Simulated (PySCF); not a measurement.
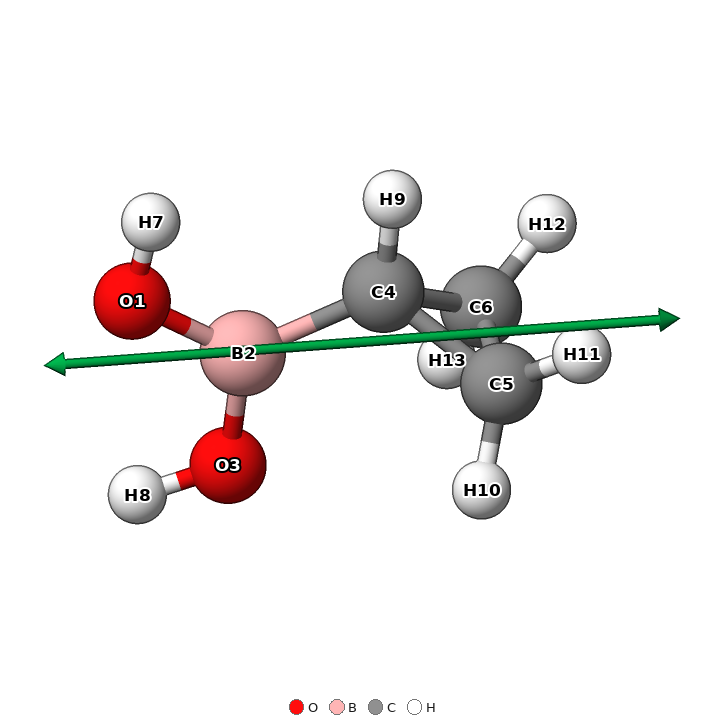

The double arrow shows the direction of the transition dipole to excited singlet state 6 (its length means nothing). The geometry was computed by an optimisation with PBE0-D3(BJ)/def2-SVP. No frequency run is at hand to confirm it as a minimum. Level of theory: TDDFT PBE0/def2-TZVP, vertical, gas phase, core orbitals frozen in the response (PySCF 2.14.0).

> How is the transition polarised?

Close to the long direction O1···C6.

> Give its energy, strength and character.

8.54 eV (145 nm), oscillator strength 0.047, mainly HOMO → LUMO+2 (weight 0.54); transition dipole 1.20 D.

The TDDFT PBE0/def2-TZVP run behind this (13 atoms in its input) took 34 s (wall time) on one thread of Arm Neoverse V1, with a peak memory of 0.89 GiB. The host was shared, so the time is rough.
